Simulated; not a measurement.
# TiH2: from a guess to a relaxed structure, part 2 of 3

Where does this trial cell of TiH2 go when cell and atoms are let free?

DFT PBE, scalar-relativistic, plane waves, PAW. Earlier steps stand in the parts before.

## 3. Coarse relaxation

input.yaml reads:

```yaml
crystal:
  lattice:
    - [4.67248953, 0.0, 0.0]
    - [0.0, 5.05245548, 0.0]
    - [0.0, 0.0, 2.54443384]
  atoms:
    - { symbol: Ti, position: [0.25, 0.00651222, 0.07357921] }
    - { symbol: Ti, position: [0.75, 0.99348778, 0.07357921] }
    - { symbol: H, position: [0.25, 0.28953981, 0.67827827] }
    - { symbol: H, position: [0.75, 0.71046019, 0.67827827] }
    - { symbol: H, position: [0.0, 0.5, 0.14486656] }
    - { symbol: H, position: [0.5, 0.5, 0.14486656] }
basis:
  ecutwfc: 420
kpoints:
  mp_grid: { grid: [4, 4, 6] }
hamiltonian:
  xc: pbe
scf:
  occupations: { method: gaussian, width: 0.1 }
  lower_state_search: "off"
output:
  forces: true
  stress: true
  eigenvalues: true
relax:
  adjacent_minimum: "off"
  f_tol: 0.04
  max_steps: 70
  cell: { stress_tol: 0.4 }
```

Started as:

```
dft run input.yaml --threads 1 --pin off --max-ram 2560MiB --backend cpu --events-out ev --progress --plain --runs-dir out
```

The log of the run:

```text
Warning: RAYON_NUM_THREADS=1 ignored (pool sized by the plan → 1); use --threads N
Engine: dft, aarch64-unknown-linux-gnu
Pseudopotentials: kind: paw
Pseudopotential: Ti, paw, valence charge 12, recommended cutoff 420 eV (normal), Ti.paw
Pseudopotential: H, paw, valence charge 1, recommended cutoff 420 eV (normal), H.paw
Functional definition: PBE
  parameter kappa = 0.804
  parameter beta = 0.06672455060314922
  exchange = pbe_x(kappa = kappa, mu = beta*pi^2/3)
  correlation = pbe_c(beta = beta)
Crystal: 6 atoms, lattice volume = 60.068 Å³
Basis set: ecut = 420 eV, 1183 PW (Γ), exchange–correlation on 64×72×36 points (8 copies of the dense FFT grid, shifted against one another)
Bands: 20, of which v1, the nominal top of the filled ones, is band 14 counted from 1 (13 counted from 0)
Symmetry: 4 space group operations
Space group: Pma2 (ITA 28), of the structure as read, at distance tolerance 3.9e-5 Å
k-points: 36 of 96 (time reversal used)
Non-local potential: Ti, projectors of the file, l = 0: 3, l = 1: 2, l = 2: 3, l = 3: 1
Non-local potential: H, projectors of the file, l = 0: 2, l = 1: 1
PAW form: soft (Blöchl's): semilocal exchange-correlation on the pseudo side does not see the compensation charge
PAW one-centre angular grid: Ti, 590 points (default); XC on 64 Gauss nodes
PAW one-centre angular grid: H, 110 points (default); XC on 64 Gauss nodes
Initial density: superposition of atomic densities (neutral atoms: chi_scale 0, normalization atom), corrected by the library's trained network
Initial wavefunctions: pseudopotential atomic-orbital guess
Functional: x = pbe(κ = 0.804, μ = 0.2195149727645171), c = pbe(β = 0.06672455060314922)
SCF iter   1: F=—  HF=-5057.393306 eV  |F-HF|=—  |Δ(HF+E_count)|=         —  Δρ=7.13e-3  dr2=2.64e-2  ethr=1.77e-3  ⟨swp⟩=4.3  Hψ=2813  notcnv=0
preconditioner: auto → none  [metal: Δε(μ)=0.076 eV  Ē_g=4.341 eV  σ=0.100 eV  W_gap=0.41  n_scr=8 (ndim 8)  ℏωp=16.6 eV  f_vac=0.000  D(μ)=1.82/eV (n_scr^D=8)  sad-step TF]
SCF iter   2: F=—  HF=-5057.393798 eV  |F-HF|=—  |Δ(HF+E_count)|=   4.92e-4  Δρ=4.34e-3  dr2=1.21e-2  ethr=9.44e-5  ⟨swp⟩=1.0  Hψ=1008  notcnv=0
SCF iter   3: F=—  HF=-5057.394345 eV  |F-HF|=—  |Δ(HF+E_count)|=   5.47e-4  Δρ=8.34e-4  dr2=3.79e-4  ethr=4.33e-5  ⟨swp⟩=2.1  Hψ=855  notcnv=0
SCF iter   4: F=—  HF=-5057.394268 eV  |F-HF|=—  |Δ(HF+E_count)|=   7.71e-5  Δρ=2.03e-4  dr2=2.02e-5  ethr=1.35e-6  ⟨swp⟩=2.1  Hψ=1092  notcnv=0
SCF iter   5: F=—  HF=-5057.394302 eV  |F-HF|=—  |Δ(HF+E_count)|=   3.34e-5  Δρ=5.29e-5  dr2=1.34e-6  ethr=7.22e-8  ⟨swp⟩=2.0  Hψ=1071  notcnv=0
SCF iter   6: F=-5057.394302 eV  HF=-5057.394302 eV  |F-HF|=1.64e-9  |Δ(HF+E_count)|=   5.87e-7  Δρ=8.91e-6  dr2=6.75e-8  ethr=3.57e-10  ⟨swp⟩=6.0  Hψ=3143  notcnv=0
SCF 1 converged in 6 iterations: F = -5057.394302 eV  dr2 = 6.75e-8
relax step   1: F+E_penalty+E_count = -5057.39430232 eV  Δ(F+E_penalty+E_count) = +0.000e0 eV  max|allowed force component| = 1.255e0 eV/Å  Δτ_max = 0.0000 Å  P = -0.031 GPa  Ω = 60.068 Å³  (6 SCF iters, dr2 threshold 1.00e-7 eV, accepted)
Crystal: 6 atoms, lattice volume = 59.028 Å³
Basis set: ecut = 420 eV, 1127 PW (Γ), exchange–correlation on 64×72×36 points (8 copies of the dense FFT grid, shifted against one another)
Initial density: handed on by an earlier stage of this run
Initial wavefunctions: those handed on with the density
iter 1 solved again at ethr=3.06e-4 eV; its pass at ethr=3.10e-3 eV (dr2=8.56e-2 eV) is discarded
SCF iter   1: F=—  HF=-5058.318707 eV  |F-HF|=—  |Δ(HF+E_count)|=         —  Δρ=1.22e-2  dr2=8.57e-2  ethr=3.06e-4  ⟨swp⟩=1.0  Hψ=4519  notcnv=0
preconditioner: auto → none  [metal: Δε(μ)=0.017 eV  Ē_g=4.437 eV  σ=0.100 eV  W_gap=0.09  n_scr=8 (ndim 8)  ℏωp=16.7 eV  f_vac=0.000  D(μ)=2.53/eV (n_scr^D=22)]
SCF iter   2: F=—  HF=-5058.308079 eV  |F-HF|=—  |Δ(HF+E_count)|=   1.06e-2  Δρ=4.78e-3  dr2=7.67e-3  ethr=3.06e-4  ⟨swp⟩=1.9  Hψ=801  notcnv=0
SCF iter   3: F=—  HF=-5058.308331 eV  |F-HF|=—  |Δ(HF+E_count)|=   2.53e-4  Δρ=1.09e-3  dr2=3.42e-4  ethr=2.74e-5  ⟨swp⟩=1.8  Hψ=880  notcnv=0
SCF iter   4: F=—  HF=-5058.308455 eV  |F-HF|=—  |Δ(HF+E_count)|=   1.24e-4  Δρ=1.70e-4  dr2=9.57e-6  ethr=1.22e-6  ⟨swp⟩=2.5  Hψ=1083  notcnv=0
iter 5 did not close the SCF: its close was put off for the readings that it lacked (scf_convergence_deferred on its scf_iter line)
SCF iter   5: F=-5058.308460 eV  HF=-5058.308460 eV  |F-HF|=9.09e-8  |Δ(HF+E_count)|=   4.61e-6  Δρ=3.76e-5  dr2=4.64e-7  ethr=3.42e-8  ⟨swp⟩=2.2  Hψ=1120  notcnv=0
SCF iter   6: F=-5058.308460 eV  HF=-5058.308460 eV  |F-HF|=8.71e-9  |Δ(HF+E_count)|=   2.38e-7  Δρ=7.82e-6  dr2=2.22e-8  ethr=1.66e-9  ⟨swp⟩=3.3  Hψ=2765  notcnv=0
the search or the solves at the SCF's close seem to have found levels that the self-consistency loop had missed (the run counts 1). By its estimate they hold under 1e-12 electrons; where the run keeps them, the occupations were computed again with them
SCF 2 converged in 6 iterations: F = -5058.308460 eV  dr2 = 2.22e-8
relax step   2: F+E_penalty+E_count = -5058.30846003 eV  Δ(F+E_penalty+E_count) = -9.142e-1 eV  max|allowed force component| = 7.602e-1 eV/Å  Δτ_max = 0.0784 Å  P = -2.172 GPa  Ω = 59.028 Å³  energy of the carried Pulay correction = +8.260e-4 eV  (6 SCF iters, dr2 threshold 6.00e-7 eV, accepted)
Crystal: 6 atoms, lattice volume = 57.685 Å³
Basis set: ecut = 420 eV, 1125 PW (Γ), exchange–correlation on 64×72×36 points (8 copies of the dense FFT grid, shifted against one another)
iter 1 solved again at ethr=1.91e-4 eV; its pass at ethr=3.10e-3 eV (dr2=5.35e-2 eV) is discarded
SCF iter   1: F=—  HF=-5059.095236 eV  |F-HF|=—  |Δ(HF+E_count)|=         —  Δρ=9.79e-3  dr2=5.38e-2  ethr=1.91e-4  ⟨swp⟩=1.1  Hψ=4616  notcnv=0
preconditioner: auto → none  [insulator: Δε(μ)=0.131 eV  Ē_g=4.556 eV  σ=0.100 eV  W_gap=0.52  n_scr=10 (ndim 8)  ℏωp=16.9 eV  f_vac=0.000  D(μ)=2.24/eV (n_scr^D=12)  ε∞_Penn≈14.8]
SCF iter   2: F=—  HF=-5059.088094 eV  |F-HF|=—  |Δ(HF+E_count)|=   7.14e-3  Δρ=4.02e-3  dr2=6.55e-3  ethr=1.91e-4  ⟨swp⟩=1.7  Hψ=777  notcnv=0
SCF iter   3: F=—  HF=-5059.087865 eV  |F-HF|=—  |Δ(HF+E_count)|=   2.30e-4  Δρ=8.83e-4  dr2=3.42e-4  ethr=2.34e-5  ⟨swp⟩=1.6  Hψ=810  notcnv=0
SCF iter   4: F=—  HF=-5059.087946 eV  |F-HF|=—  |Δ(HF+E_count)|=   8.14e-5  Δρ=1.45e-4  dr2=7.48e-6  ethr=1.22e-6  ⟨swp⟩=2.2  Hψ=940  notcnv=0
iter 5 did not close the SCF: its close was put off for the readings that it lacked (scf_convergence_deferred on its scf_iter line)
SCF iter   5: F=-5059.087950 eV  HF=-5059.087950 eV  |F-HF|=1.63e-7  |Δ(HF+E_count)|=   3.74e-6  Δρ=3.22e-5  dr2=2.86e-7  ethr=2.67e-8  ⟨swp⟩=2.2  Hψ=1129  notcnv=0
SCF iter   6: F=-5059.087950 eV  HF=-5059.087950 eV  |F-HF|=6.46e-9  |Δ(HF+E_count)|=   2.28e-7  Δρ=6.02e-6  dr2=1.09e-8  ethr=1.02e-9  ⟨swp⟩=2.9  Hψ=2741  notcnv=0
SCF 3 converged in 6 iterations: F = -5059.087950 eV  dr2 = 1.09e-8
relax step   3: F+E_penalty+E_count = -5059.08794990 eV  Δ(F+E_penalty+E_count) = -7.795e-1 eV  max|allowed force component| = 3.857e-1 eV/Å  Δτ_max = 0.0481 Å  P = -2.834 GPa  Ω = 57.685 Å³  energy of the carried Pulay correction = +1.914e-3 eV  (6 SCF iters, dr2 threshold 6.00e-7 eV, accepted)
[... from here on, the SCF cycles and remarks between the steps are left out ...]
relax step   4: F+E_penalty+E_count = -5059.76493494 eV  Δ(F+E_penalty+E_count) = -6.770e-1 eV  max|allowed force component| = 2.873e-1 eV/Å  Δτ_max = 0.0263 Å  P = -2.430 GPa  Ω = 56.006 Å³  energy of the carried Pulay correction = +3.311e-3 eV  (6 SCF iters, dr2 threshold 6.00e-7 eV, accepted)
relax step   5: F+E_penalty+E_count = -5060.43161082 eV  Δ(F+E_penalty+E_count) = -6.667e-1 eV  max|allowed force component| = 2.141e-1 eV/Å  Δτ_max = 0.0140 Å  P = -1.690 GPa  Ω = 54.232 Å³  energy of the carried Pulay correction = +4.831e-3 eV  (6 SCF iters, dr2 threshold 6.00e-7 eV, accepted)
relax step   6: F+E_penalty+E_count = -5061.06596354 eV  Δ(F+E_penalty+E_count) = -6.344e-1 eV  max|allowed force component| = 9.749e-2 eV/Å  Δτ_max = 0.0093 Å  P = -0.486 GPa  Ω = 52.369 Å³  energy of the carried Pulay correction = +6.479e-3 eV  (6 SCF iters, dr2 threshold 6.00e-7 eV, accepted)
relax step   7: F+E_penalty+E_count = -5061.68756722 eV  Δ(F+E_penalty+E_count) = -6.216e-1 eV  max|allowed force component| = 9.227e-2 eV/Å  Δτ_max = 0.0381 Å  P = +0.138 GPa  Ω = 50.746 Å³  energy of the carried Pulay correction = +7.959e-3 eV  (6 SCF iters, dr2 threshold 6.00e-7 eV, accepted)
relax step   8: F+E_penalty+E_count = -5062.26383109 eV  Δ(F+E_penalty+E_count) = -5.763e-1 eV  max|allowed force component| = 1.651e-1 eV/Å  Δτ_max = 0.1616 Å  P = +0.388 GPa  Ω = 49.251 Å³  energy of the carried Pulay correction = +9.363e-3 eV  (6 SCF iters, dr2 threshold 6.00e-7 eV, accepted)
relax step   9: F+E_penalty+E_count = -5062.69560381 eV  Δ(F+E_penalty+E_count) = -4.318e-1 eV  max|allowed force component| = 6.742e-1 eV/Å  Δτ_max = 0.0321 Å  P = +4.907 GPa  Ω = 46.949 Å³  energy of the carried Pulay correction = +1.160e-2 eV  (6 SCF iters, dr2 threshold 6.00e-7 eV, accepted)
relax step  10: F+E_penalty+E_count = -5063.08263694 eV  Δ(F+E_penalty+E_count) = -3.870e-1 eV  max|allowed force component| = 8.098e-1 eV/Å  Δτ_max = 0.1157 Å  P = +4.777 GPa  Ω = 46.179 Å³  energy of the carried Pulay correction = +1.237e-2 eV  (6 SCF iters, dr2 threshold 6.00e-7 eV, accepted)
relax step  11: F+E_penalty+E_count = -5063.30250968 eV  Δ(F+E_penalty+E_count) = -2.199e-1 eV  max|allowed force component| = 8.131e-1 eV/Å  Δτ_max = 0.1945 Å  P = +1.247 GPa  Ω = 46.555 Å³  energy of the carried Pulay correction = +1.199e-2 eV  (6 SCF iters, dr2 threshold 6.00e-7 eV, accepted)
relax step  12: F+E_penalty+E_count = -5063.47167872 eV  Δ(F+E_penalty+E_count) = -1.692e-1 eV  max|allowed force component| = 5.292e-1 eV/Å  Δτ_max = 0.1906 Å  P = -3.866 GPa  Ω = 47.440 Å³  energy of the carried Pulay correction = +1.112e-2 eV  (6 SCF iters, dr2 threshold 6.00e-7 eV, accepted)
relax step  13: F+E_penalty+E_count = -5063.62695487 eV  Δ(F+E_penalty+E_count) = -1.553e-1 eV  max|allowed force component| = 3.481e-1 eV/Å  Δτ_max = 0.2000 Å  P = -1.161 GPa  Ω = 45.821 Å³  energy of the carried Pulay correction = +1.273e-2 eV  (6 SCF iters, dr2 threshold 6.00e-7 eV, accepted)
relax step  14: F+E_penalty+E_count = -5063.67572314 eV  Δ(F+E_penalty+E_count) = -4.877e-2 eV  max|allowed force component| = 2.898e-2 eV/Å  Δτ_max = 0.1840 Å  P = -0.229 GPa  Ω = 45.274 Å³  energy of the carried Pulay correction = +1.329e-2 eV  (6 SCF iters, dr2 threshold 6.00e-7 eV, accepted)
relax step  15: F+E_penalty+E_count = -5063.67669373 eV  Δ(F+E_penalty+E_count) = -9.706e-4 eV  max|allowed force component| = 5.380e-3 eV/Å  Δτ_max = 0.0189 Å  P = +0.032 GPa  Ω = 45.191 Å³  energy of the carried Pulay correction = +1.338e-2 eV  (6 SCF iters, dr2 threshold 6.00e-7 eV, accepted)
relax step  16: F+E_penalty+E_count = -5063.75990749 eV  Δ(F+E_penalty+E_count) = -8.321e-2 eV  max|allowed force component| = 5.354e-3 eV/Å  Δτ_max = 0.0000 Å  P = +2.506 GPa  Ω = 45.191 Å³  stress off target by 5.29e0 GPa  SCF on the basis re-selected at this cell (its energy is not comparable with the rows above)  (6 SCF iters)
relax step  17: F+E_penalty+E_count = -5063.77626975 eV  Δ(F+E_penalty+E_count) = -1.636e-2 eV  max|allowed force component| = 1.392e-3 eV/Å  Δτ_max = 0.0038 Å  P = +0.889 GPa  Ω = 45.962 Å³  energy of the carried Pulay correction = -9.694e-4 eV  (6 SCF iters, dr2 threshold 6.00e-7 eV, accepted)
relax step  18: F+E_penalty+E_count = -5063.77767532 eV  Δ(F+E_penalty+E_count) = -1.406e-3 eV  max|allowed force component| = 6.979e-4 eV/Å  Δτ_max = 0.0007 Å  P = +0.107 GPa  Ω = 46.343 Å³  energy of the carried Pulay correction = -1.440e-3 eV  (6 SCF iters, dr2 threshold 6.00e-7 eV, accepted)
iter 1 solved again at ethr=9.41e-9 eV; its pass at ethr=3.10e-3 eV (dr2=2.63e-6 eV) is discarded
SCF iter   1: F=—  HF=-5063.779041 eV  |F-HF|=—  |Δ(HF+E_count)|=         —  Δρ=2.62e-4  dr2=1.08e-6  ethr=9.41e-9  ⟨swp⟩=2.8  Hψ=4742  notcnv=0
preconditioner: auto → Kerker (q_TF=auto, 2.509 Å⁻¹)  [metal: Δε(μ)=0.103 eV  Ē_g=5.527 eV  σ=0.100 eV  W_gap=0.44  n_scr=12 (ndim 8)  ℏωp=18.9 eV  f_vac=0.000  D(μ)=2.09/eV (n_scr^D=16)]
SCF iter   2: F=—  HF=-5063.779126 eV  |F-HF|=—  |Δ(HF+E_count)|=   8.49e-5  Δρ=1.34e-4  dr2=2.87e-7  ethr=3.87e-9  ⟨swp⟩=2.0  Hψ=854  notcnv=0
iter 3 did not close the SCF: its close was put off for the readings that it lacked (scf_convergence_deferred on its scf_iter line)
SCF iter   3: F=-5063.779160 eV  HF=-5063.779160 eV  |F-HF|=5.63e-9  |Δ(HF+E_count)|=   3.41e-5  Δρ=3.28e-6  dr2=6.53e-10  ethr=1.02e-9  ⟨swp⟩=2.0  Hψ=887  notcnv=0
iter 4 did not close the SCF: its close was put off for the readings that it lacked (scf_convergence_deferred on its scf_iter line)
SCF iter   4: F=-5063.779160 eV  HF=-5063.779160 eV  |F-HF|=1.54e-9  |Δ(HF+E_count)|=   4.32e-9  Δρ=1.06e-6  dr2=9.58e-11  ethr=2.33e-12  ⟨swp⟩=2.0  Hψ=1155  notcnv=0
iter 5 did not close the SCF: its close was put off for the readings that it lacked (scf_convergence_deferred on its scf_iter line)
SCF iter   5: F=-5063.779160 eV  HF=-5063.779160 eV  |F-HF|=1.82e-12  |Δ(HF+E_count)|=   1.57e-9  Δρ=1.09e-7  dr2=6.85e-12  ethr=1.00e-12  ⟨swp⟩=2.0  Hψ=901  notcnv=0
SCF iter   6: F=-5063.779160 eV  HF=-5063.779160 eV  |F-HF|=9.09e-13  |Δ(HF+E_count)|=  9.09e-13  Δρ=3.65e-8  dr2=5.84e-13  ethr=1.00e-12  ⟨swp⟩=1.1  Hψ=1591  notcnv=0
SCF 19 converged in 6 iterations: F = -5063.779160 eV  dr2 = 5.84e-13
relax step  19: F+E_penalty+E_count = -5063.77915979 eV  Δ(F+E_penalty+E_count) = -1.484e-3 eV  max|allowed force component| = 6.980e-4 eV/Å  Δτ_max = 0.0000 Å  P = +0.125 GPa  Ω = 46.343 Å³  stress off target by 1.38e-1 GPa  SCF on the basis re-selected at this cell (its energy is not comparable with the rows above)  (6 SCF iters)
basis re-selected at this cell: Δ(F+E_penalty+E_count) = -1.484e-3 eV, ΔP = +0.018 GPa vs the last step (what re-selecting the basis moved, of the pressure what is left beyond the Pulay correction that the steps carried, after the strain that the cell walked since its last selection, with what the two solves' SCF thresholds leave and, on support functions, any second-order correction that the steps lacked; it is no measure of the basis error at this ecutwfc). This SCF's stress stands 1.38e-1 GPa from its target on what of the cell is left free (relax.cell.stress_tol is 4.00e-1 GPa) and its largest allowed force component is 6.98e-4 eV/Å (relax.f_tol is 4.00e-2 eV/Å): within both
SCF converged after 6 iterations
Free energy (F): -5063.779160 eV
Harris-Foulkes:  -5063.779160 eV  (|F-HF|=9.09e-13)
Internal energy: -5063.768702 eV  (E = F + TS)
E sigma→0 (E₀):  -5063.773931 eV
Entropy (-TS):   -0.010458 eV (-1.743 meV/atom)
Fermi energy:    10.742014 eV
--- Per-component energies (eV) ---
  E_band       = -369.681643
  E_kinetic    = 603.382997
  E_local      = -1895.650925  (includes V_loc(G=0)·N_el)
  E_nonlocal   = 22.040492
  E_hartree    = 769.367396
  E_xc         = -232.945576
  E_vxc        = -293.285610  (∫ρ·V_xc dr)
  E_paw        = -2097.665923  (= ΣΔE_a)
  E_vpaw       = -344.899044  (= ΣTr[D̂ρ^β])
  E_aug_tail   = -0.004347  (compensation charges beyond the density's cutoff)
  E_ewald      = -2232.292816
  E_smearing   = -0.010458  (= −TS)
  E_closure    = 0.000000  (closes the sum)
  Σ components = -5063.779160   (vs F -5063.779160, Δ=0.00e0)
--- Forces (eV/Å), atoms counted from 1 ---
  atom   1  Ti     0.00000000     0.00008060    -0.00041519
  atom   2  Ti     0.00000000    -0.00008060    -0.00041519
  atom   3  H      0.00000000    -0.00024226     0.00069802
  atom   4  H      0.00000000     0.00024226     0.00069802
  atom   5  H      0.00000000    -0.00000000    -0.00028282
  atom   6  H      0.00000000    -0.00000000    -0.00028282
  max |Σ_I F_I| component: 7.80e-9 eV/Å
--- Stress (GPa, compression-positive) ---
        0.138349       0.000000       0.000000
        0.000000       0.108083       0.000000
        0.000000       0.000000       0.128337
  P = ⅓ Tr σ = 0.1249 GPa (1.249 kbar)
--- Band table (eV; the first three rows and the last of 36) ---
  k-point 0: bands = ["-46.1913", "-46.1468", "-22.7013", "-22.3013", "-22.2891", "-22.2570", "-22.0768", "-22.0436", "0.8400", "4.0857", "5.3091", "7.1412", "9.3236", "9.8241", "11.9791", "12.2007", "13.3701", "13.5795", "13.5960", "13.7054"]
  k-point 1: bands = ["-46.1798", "-46.1357", "-22.6885", "-22.3941", "-22.3573", "-22.2929", "-22.0682", "-22.0354", "1.3413", "4.6298", "5.5725", "7.1340", "9.4857", "10.0200", "11.1229", "12.2660", "12.9498", "13.1915", "13.3566", "13.6075"]
  k-point 2: bands = ["-46.1567", "-46.1133", "-22.6627", "-22.5998", "-22.5540", "-22.2763", "-22.0511", "-22.0190", "2.6978", "6.0260", "6.3305", "6.5502", "9.4385", "9.7153", "10.0220", "12.2478", "12.3999", "12.4984", "12.7362", "13.6641"]
  k-point 35: bands = ["-46.0451", "-46.0451", "-22.6283", "-22.6283", "-22.5705", "-22.5705", "-22.3805", "-22.3805", "4.7756", "4.7756", "6.1811", "6.1811", "10.8134", "10.8134", "11.7621", "11.7621", "13.9330", "13.9330", "14.5713", "14.5713"]
--- Relaxed structure (17 steps of the walk, 17 accepted, 2 SCFs on fresh bases) ---
  F+E_penalty+E_count = -5063.77915979 eV   max|allowed force component| = 6.980e-4 eV/Å   (the final SCF, on the basis selected at the relaxed cell)
  cell:  # Å, volume = 46.3435 Å³
    - [5.814378988022349, 0.0, 0.0]
    - [0.0, 2.750926365254716, 0.0]
    - [0.0, 0.0, 2.897384411731]
  atoms:
    - { symbol: Ti, position: [0.25000000000000006, 8.518884292445205e-6, 0.13224688337815435] }
    - { symbol: Ti, position: [0.7500000000000001, 0.9999914811157073, 0.13224688337815435] }
    - { symbol: H, position: [0.25000000000000006, 0.5000323362501549, 0.6321999124014581] }
    - { symbol: H, position: [0.7500000000000001, 0.4999676637498452, 0.6321999124014581] }
    - { symbol: H, position: [9.45932298127975e-37, 0.49999999999999994, 0.13227724422038772] }
    - { symbol: H, position: [0.5000000000000001, 0.49999999999999994, 0.13227724422038772] }
```

Run time: 81 s. Hardware: 1 thread of Arm Neoverse V2, shared host; peak memory 0.35 GiB.

The steps of the relaxation:

| step | E - E(step 1) (eV/cell) | largest force component (eV/Å) | pressure (GPa) | volume (Å³) |
| --- | --- | --- | --- | --- |
| 1 | 0.0000 | 1.2552 | -0.03 | 60.07 |
| 2 | -0.9142 | 0.7602 | -2.17 | 59.03 |
| 3 | -1.6936 | 0.3857 | -2.83 | 57.68 |
| 4 | -2.3706 | 0.2873 | -2.43 | 56.01 |
| 5 | -3.0373 | 0.2141 | -1.69 | 54.23 |
| 6 | -3.6717 | 0.0975 | -0.49 | 52.37 |
| 7 | -4.2933 | 0.0923 | 0.14 | 50.75 |
| 8 | -4.8695 | 0.1651 | 0.39 | 49.25 |
| 9 | -5.3013 | 0.6742 | 4.91 | 46.95 |
| 10 | -5.6883 | 0.8098 | 4.78 | 46.18 |
| 11 | -5.9082 | 0.8131 | 1.25 | 46.56 |
| 12 | -6.0774 | 0.5292 | -3.87 | 47.44 |
| 13 | -6.2327 | 0.3481 | -1.16 | 45.82 |
| 14 | -6.2814 | 0.0290 | -0.23 | 45.27 |
| 15 | -6.2824 | 0.0054 | 0.03 | 45.19 |
| 16 | -6.3656 | 0.0054 | 2.51 | 45.19 |
| 17 | -6.3820 | 0.0014 | 0.89 | 45.96 |
| 18 | -6.3834 | 0.0007 | 0.11 | 46.34 |
| 19 | -6.3849 | 0.0007 | 0.12 | 46.34 |

Step 1 is the start. Steps 16, 19 each repeat the geometry before them on a plane-wave basis chosen anew, so the energy can jump there without any move.

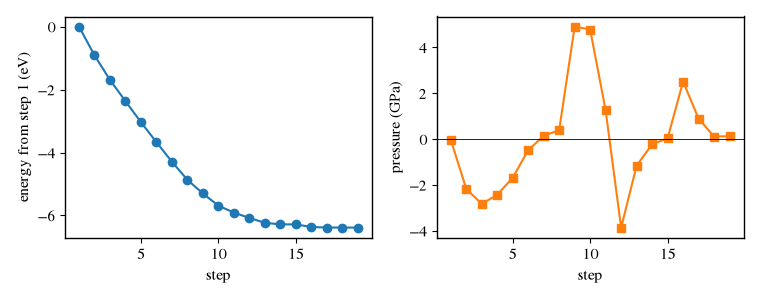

Energy and pressure along the relaxation.

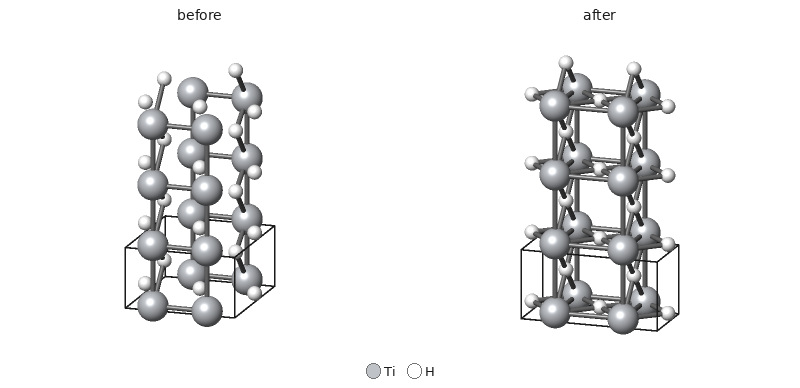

The structure before (left) and after (right) the relaxation, drawn at the same scale.

|  | before | after | change |
| --- | --- | --- | --- |
| a (Å) | 4.672 | 5.814 | +24.4 % |
| b (Å) | 5.052 | 2.751 | -45.6 % |
| c (Å) | 2.544 | 2.897 | +13.9 % |
| volume (Å³/atom) | 10.01 | 7.72 | -22.8 % |
| shortest distance (Å) | 1.748 | 1.998 | +14.3 % |
| space group (0.01 Å) | Pma2 | P4/mmm | changed |

(Continued in part 3 of 3.)
